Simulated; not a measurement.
# Run report: SeO3, geometry relaxation (part 1 of 2)

System: SeO3 (P6₃/mmc, 8 atoms in the cell).
Method: DFT PBE, scalar-relativistic, plane waves, PAW, no spin polarisation.

The structure was made by swapping elements on the sites of another compound; it need not be a known phase. It belongs to a series of runs on one base structure; here: Ni3Sn (D0_19) type (P6_3/mmc, No. 194). Figures and captions count atoms from 1; the log counts them from 0 in places.

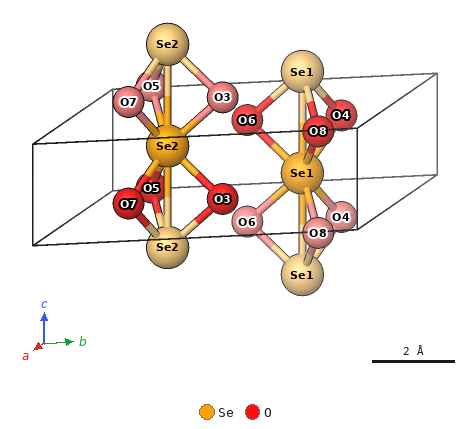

*The input geometry (ball-and-stick view of the cell of the calculation, seen slightly off an axis; neighbours outside the cell are drawn fainter; atoms are numbered from 1 in the order of the input).*

Near neighbours in the crystal (not all of them lie inside the picture): Se has 6 O at 1.88 Å and 2 Se at 2.53 Å; O has 2 Se at 1.88 Å.

## Key numbers

- outcome: converged
- space group (tolerance 0.01 Å): P6₃/mmc (194)
- electrons treated: 68
- free energy: −14327.0776 eV
- Fermi energy: 0.725 eV
- gap on the k-point mesh: 0.74 eV
- pressure: 0.15 GPa
- final volume: 155.23 Å³
- largest force (length of the vector) at the end: 0.006 eV/Å
- final cell: a = 8.422 Å, b = 8.422 Å, c = 2.527 Å, α = 90.00°, β = 90.00°, γ = 120.00°
- hardware: 1 thread of Intel Xeon (Granite Rapids), 192 GiB of memory available, shared host
- wall time: 11 s
- peak memory: 0.47 GiB

## The input
```yaml
crystal:
  lattice:
    - [8.3102438379, 0.0, 0.0]
    - [-4.1551219189, 7.1968822752, 0.0]
    - [0.0, 0.0, 2.5318648349]
  atoms:
    - { symbol: Se, position: [0.3333333333, 0.6666666667, 0.25] }
    - { symbol: Se, position: [0.6666666667, 0.3333333333, 0.75] }
    - { symbol: O, position: [0.7633830268, 0.5267660535, 0.25] }
    - { symbol: O, position: [0.2366169732, 0.7633830268, 0.75] }
    - { symbol: O, position: [0.4732339465, 0.2366169732, 0.25] }
    - { symbol: O, position: [0.2366169732, 0.4732339465, 0.75] }
    - { symbol: O, position: [0.7633830268, 0.2366169732, 0.25] }
    - { symbol: O, position: [0.5267660535, 0.7633830268, 0.75] }
basis:
  ecutwfc: 420
kpoints:
  mp_grid: { grid: [3, 3, 6] }
hamiltonian:
  xc: pbe
scf:
  occupations: { method: gaussian, width: 0.1 }
  lower_state_search: "off"
output:
  forces: true
  stress: true
  eigenvalues: true
relax:
  adjacent_minimum: "off"
  f_tol: 0.04
  max_steps: 70
  cell: { stress_tol: 0.4 }
```

Command:
```bash
dft run input.yaml --threads 1 --pin off --max-ram 2560MiB --backend cpu --events-out ev --progress --plain --runs-dir out
```

## The program's output
```
Engine: dft, x86_64-unknown-linux-gnu
Pseudopotentials: kind: paw
Pseudopotential: Se, paw, valence charge 16, recommended cutoff 420 eV (normal), Se.paw
Pseudopotential: O, paw, valence charge 6, recommended cutoff 420 eV (normal), O.paw
Functional definition: PBE
  parameter kappa = 0.804
  parameter beta = 0.06672455060314922
  exchange = pbe_x(kappa = kappa, mu = beta*pi^2/3)
  correlation = pbe_c(beta = beta)
Crystal: 8 atoms, lattice volume = 151.425 Å³
Basis set: ecut = 420 eV, 2973 PW (Γ), exchange–correlation on 120×120×36 points (8 copies of the dense FFT grid, shifted against one another)
Bands: 42, of which v1, the nominal top of the filled ones, is band 34 counted from 1 (33 counted from 0)
Symmetry: 24 space group operations
Space group: P63/mmc (ITA 194), of the structure as read, at distance tolerance 5.3e-5 Å
k-points: 12 of 54
Non-local potential: Se, projectors of the file, l = 0: 2, l = 1: 2, l = 2: 3, l = 3: 1
Non-local potential: O, projectors of the file, l = 0: 2, l = 1: 2, l = 2: 1
PAW form: soft (Blöchl's): semilocal exchange-correlation on the pseudo side does not see the compensation charge
PAW one-centre angular grid: Se, 590 points (default); XC on 64 Gauss nodes
PAW one-centre angular grid: O, 110 points (default); XC on 64 Gauss nodes
Initial density: superposition of atomic densities (neutral atoms: chi_scale 0, normalization atom), corrected by the library's trained network
Initial wavefunctions: pseudopotential atomic-orbital guess
Functional: x = pbe(κ = 0.804, μ = 0.2195149727645171), c = pbe(β = 0.06672455060314922)
SCF iter   1: F=—  HF=-14327.071973 eV  |F-HF|=—  |Δ(HF+E_count)|=         —  Δρ=8.80e-3  dr2=8.61e-2  ethr=1.77e-3  ⟨swp⟩=5.4  Hψ=2041  notcnv=0  defer=13
preconditioner: auto → Resta (q_TF=auto, 2.387 Å⁻¹)  ε∞=3.6  [insulator: Δε(μ)=0.784 eV  Ē_g=12.992 eV  σ=0.100 eV  W_gap=1.00  n_scr=30 (ndim 8)  ℏωp=20.9 eV  f_vac=0.420  D(μ)=0.00/eV (n_scr^D=0)  ε∞_Penn≈3.6  vacuum switching on, ρ_ref=1.2e-2 e/Å³]
SCF iter   2: F=—  HF=-14327.066319 eV  |F-HF|=—  |Δ(HF+E_count)|=   5.65e-3  Δρ=4.39e-3  dr2=1.61e-2  ethr=1.27e-4  ⟨swp⟩=2.3  Hψ=798  notcnv=0  defer=21
SCF iter   3: F=—  HF=-14327.072116 eV  |F-HF|=—  |Δ(HF+E_count)|=   5.80e-3  Δρ=1.53e-3  dr2=3.14e-3  ethr=2.37e-5  ⟨swp⟩=2.0  Hψ=714  notcnv=0  defer=21
SCF iter   4: F=—  HF=-14327.072060 eV  |F-HF|=—  |Δ(HF+E_count)|=   5.56e-5  Δρ=3.59e-4  dr2=1.94e-4  ethr=4.62e-6  ⟨swp⟩=2.7  Hψ=879  notcnv=0  defer=21
SCF iter   5: F=—  HF=-14327.072029 eV  |F-HF|=—  |Δ(HF+E_count)|=   3.14e-5  Δρ=7.22e-5  dr2=8.86e-6  ethr=2.86e-7  ⟨swp⟩=2.0  Hψ=644  notcnv=0  defer=21
SCF iter   6: F=—  HF=-14327.072204 eV  |F-HF|=—  |Δ(HF+E_count)|=   1.75e-4  Δρ=1.19e-5  dr2=3.05e-7  ethr=1.30e-8  ⟨swp⟩=2.8  Hψ=885  notcnv=0  defer=21
SCF iter   7: F=-14327.072204 eV  HF=-14327.072204 eV  |F-HF|=5.12e-8  |Δ(HF+E_count)|=   2.01e-8  Δρ=3.45e-6  dr2=1.11e-8  ethr=1.47e-10  ⟨swp⟩=10.7  Hψ=2242  notcnv=0
SCF 1 converged in 7 iterations: F = -14327.072204 eV  dr2 = 1.11e-8
  greatest PAW one-centre occupation: 1.000 electrons in one spin orbital (limit 2), on the Se atom at site 1 (counted from 0), in its partial waves of l = 2
relax step   1: F+E_penalty+E_count = -14327.07220381 eV  Δ(F+E_penalty+E_count) = +0.000e0 eV  max|allowed force component| = 1.018e-2 eV/Å  Δτ_max = 0.0000 Å  P = -0.037 GPa  Ω = 151.425 Å³  (7 SCF iters, dr2 threshold 1.00e-7 eV, accepted)
Crystal: 8 atoms, lattice volume = 153.346 Å³
Initial density: handed on by an earlier stage of this run
Initial wavefunctions: those handed on with the density
iter 1 solved again at ethr=2.61e-6 eV; its pass at ethr=3.10e-3 eV (dr2=1.77e-3 eV) is discarded
SCF iter   1: F=—  HF=-14327.068252 eV  |F-HF|=—  |Δ(HF+E_count)|=         —  Δρ=1.99e-3  dr2=1.79e-3  ethr=2.61e-6  ⟨swp⟩=2.0  Hψ=2536  notcnv=0
preconditioner: auto → Resta (q_TF=auto, 2.382 Å⁻¹)  ε∞=3.6  [insulator: Δε(μ)=0.747 eV  Ē_g=12.965 eV  σ=0.100 eV  W_gap=1.00  n_scr=30 (ndim 8)  ℏωp=20.8 eV  f_vac=0.427  D(μ)=0.00/eV (n_scr^D=0)  ε∞_Penn≈3.6  vacuum switching on, ρ_ref=1.2e-2 e/Å³]
SCF iter   2: F=—  HF=-14327.068082 eV  |F-HF|=—  |Δ(HF+E_count)|=   1.71e-4  Δρ=1.03e-3  dr2=4.77e-4  ethr=2.61e-6  ⟨swp⟩=1.0  Hψ=504  notcnv=0
SCF iter   3: F=—  HF=-14327.068241 eV  |F-HF|=—  |Δ(HF+E_count)|=   1.59e-4  Δρ=7.06e-5  dr2=6.60e-6  ethr=7.02e-7  ⟨swp⟩=2.0  Hψ=690  notcnv=0
SCF iter   4: F=—  HF=-14327.068244 eV  |F-HF|=—  |Δ(HF+E_count)|=   3.29e-6  Δρ=3.66e-5  dr2=1.79e-6  ethr=1.18e-9  ⟨swp⟩=7.1  Hψ=2293  notcnv=0
SCF iter   5: F=-14327.068243 eV  HF=-14327.068243 eV  |F-HF|=7.97e-8  |Δ(HF+E_count)|=   8.44e-7  Δρ=1.24e-5  dr2=2.49e-7  ethr=1.18e-9  ⟨swp⟩=5.8  Hψ=2058  notcnv=0
SCF 2 converged in 5 iterations: F = -14327.068243 eV  dr2 = 2.49e-7
relax step   2: F+E_penalty+E_count = -14327.06824295 eV  Δ(F+E_penalty+E_count) = +3.961e-3 eV  max|allowed force component| = 5.979e-2 eV/Å  Δτ_max = 0.0084 Å  P = -0.027 GPa  Ω = 153.346 Å³  energy of the carried Pulay correction = -6.457e-3 eV  (5 SCF iters, dr2 threshold 8.00e-7 eV, accepted)
Crystal: 8 atoms, lattice volume = 155.229 Å³
Basis set: ecut = 420 eV, 3051 PW (Γ), exchange–correlation on 120×120×36 points (8 copies of the dense FFT grid, shifted against one another)
iter 1 solved again at ethr=2.00e-6 eV; its pass at ethr=3.10e-3 eV (dr2=1.36e-3 eV) is discarded
SCF iter   1: F=—  HF=-14327.063003 eV  |F-HF|=—  |Δ(HF+E_count)|=         —  Δρ=1.98e-3  dr2=1.35e-3  ethr=2.00e-6  ⟨swp⟩=2.0  Hψ=2411  notcnv=0
preconditioner: auto → Resta (q_TF=auto, 2.378 Å⁻¹)  ε∞=3.5  [insulator: Δε(μ)=0.743 eV  Ē_g=12.981 eV  σ=0.100 eV  W_gap=1.00  n_scr=30 (ndim 8)  ℏωp=20.6 eV  f_vac=0.434  D(μ)=0.00/eV (n_scr^D=0)  ε∞_Penn≈3.5  vacuum switching on, ρ_ref=1.2e-2 e/Å³]
SCF iter   2: F=—  HF=-14327.062957 eV  |F-HF|=—  |Δ(HF+E_count)|=   4.60e-5  Δρ=9.81e-4  dr2=3.61e-4  ethr=1.98e-6  ⟨swp⟩=1.6  Hψ=621  notcnv=0
SCF iter   3: F=—  HF=-14327.062998 eV  |F-HF|=—  |Δ(HF+E_count)|=   4.11e-5  Δρ=2.30e-4  dr2=5.34e-5  ethr=5.30e-7  ⟨swp⟩=2.6  Hψ=690  notcnv=0
SCF iter   4: F=—  HF=-14327.063146 eV  |F-HF|=—  |Δ(HF+E_count)|=   1.48e-4  Δρ=4.01e-5  dr2=2.23e-6  ethr=7.85e-8  ⟨swp⟩=2.3  Hψ=933  notcnv=0
SCF iter   5: F=-14327.063146 eV  HF=-14327.063146 eV  |F-HF|=3.72e-8  |Δ(HF+E_count)|=   7.25e-7  Δρ=1.01e-5  dr2=1.31e-7  ethr=3.29e-10  ⟨swp⟩=3.6  Hψ=2079  notcnv=0
SCF 3 converged in 5 iterations: F = -14327.063146 eV  dr2 = 1.31e-7
relax step   3: F+E_penalty+E_count = -14327.06314640 eV  Δ(F+E_penalty+E_count) = +5.097e-3 eV  max|allowed force component| = 3.503e-3 eV/Å  Δτ_max = 0.0101 Å  P = -0.012 GPa  Ω = 155.229 Å³  energy of the carried Pulay correction = -1.243e-2 eV  (5 SCF iters, dr2 threshold 2.23e-7 eV, accepted)
Initial wavefunctions: pseudopotential atomic-orbital guess (no wavefunctions were taken with the density)
iter 1 solved again at ethr=2.54e-7 eV; its pass at ethr=3.10e-3 eV (dr2=1.73e-4 eV) is discarded
SCF iter   1: F=—  HF=-14327.069774 eV  |F-HF|=—  |Δ(HF+E_count)|=         —  Δρ=4.17e-4  dr2=1.59e-5  ethr=2.54e-7  ⟨swp⟩=3.8  Hψ=3288  notcnv=0
preconditioner: auto → Resta (q_TF=auto, 2.378 Å⁻¹)  ε∞=3.5  [insulator: Δε(μ)=0.742 eV  Ē_g=12.979 eV  σ=0.100 eV  W_gap=1.00  n_scr=30 (ndim 8)  ℏωp=20.6 eV  f_vac=0.433  D(μ)=0.00/eV (n_scr^D=0)  ε∞_Penn≈3.5  vacuum switching on, ρ_ref=1.2e-2 e/Å³]
SCF iter   2: F=—  HF=-14327.075135 eV  |F-HF|=—  |Δ(HF+E_count)|=   5.36e-3  Δρ=2.06e-4  dr2=3.88e-6  ethr=2.34e-8  ⟨swp⟩=2.8  Hψ=824  notcnv=0
SCF iter   3: F=—  HF=-14327.077468 eV  |F-HF|=—  |Δ(HF+E_count)|=   2.33e-3  Δρ=4.68e-5  dr2=4.25e-7  ethr=5.71e-9  ⟨swp⟩=2.8  Hψ=808  notcnv=0
SCF iter   4: F=—  HF=-14327.077553 eV  |F-HF|=—  |Δ(HF+E_count)|=   8.58e-5  Δρ=4.61e-6  dr2=1.57e-8  ethr=6.24e-10  ⟨swp⟩=2.0  Hψ=900  notcnv=0
SCF iter   5: F=-14327.077553 eV  HF=-14327.077553 eV  |F-HF|=8.82e-10  |Δ(HF+E_count)|=   1.10e-7  Δρ=9.56e-7  dr2=1.30e-9  ethr=7.53e-12  ⟨swp⟩=7.3  Hψ=1973  notcnv=0
SCF 4 converged in 5 iterations: F = -14327.077553 eV  dr2 = 1.30e-9
relax step   4: F+E_penalty+E_count = -14327.07755345 eV  Δ(F+E_penalty+E_count) = -1.441e-2 eV  max|allowed force component| = 5.814e-3 eV/Å  Δτ_max = 0.0000 Å  P = +0.147 GPa  Ω = 155.229 Å³  stress off target by 2.04e-1 GPa  SCF on the basis re-selected at this cell (its energy is not comparable with the rows above)  (5 SCF iters)
```

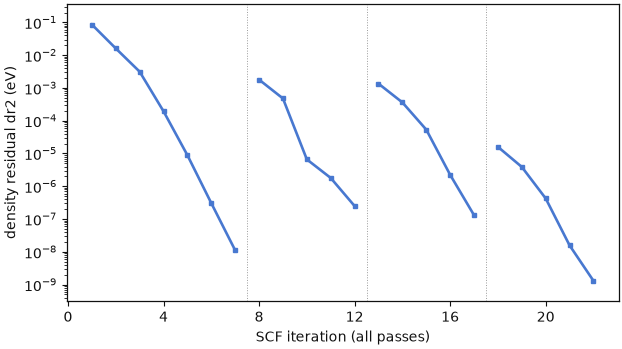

*Convergence of the self-consistent field: density residual dr2 against the SCF iteration. The dotted lines part the SCF passes of the relaxation: geometry steps, rejected trials and re-solves on a re-selected basis.*

The passes take 7, 5, 5 and 5 iterations.

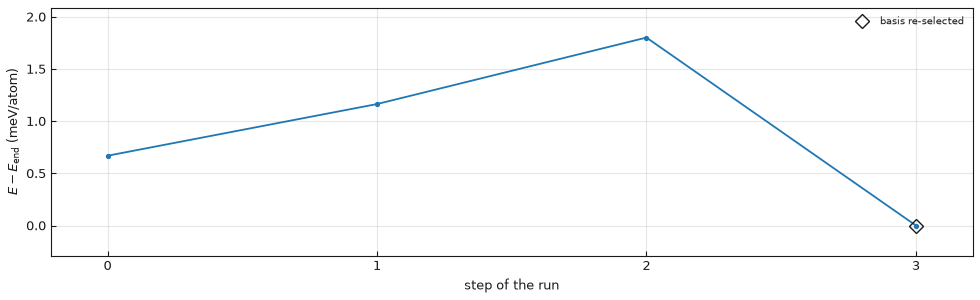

*Progress of the relaxation, step by step (the first geometry is step 0 here and step 1 in the log).*
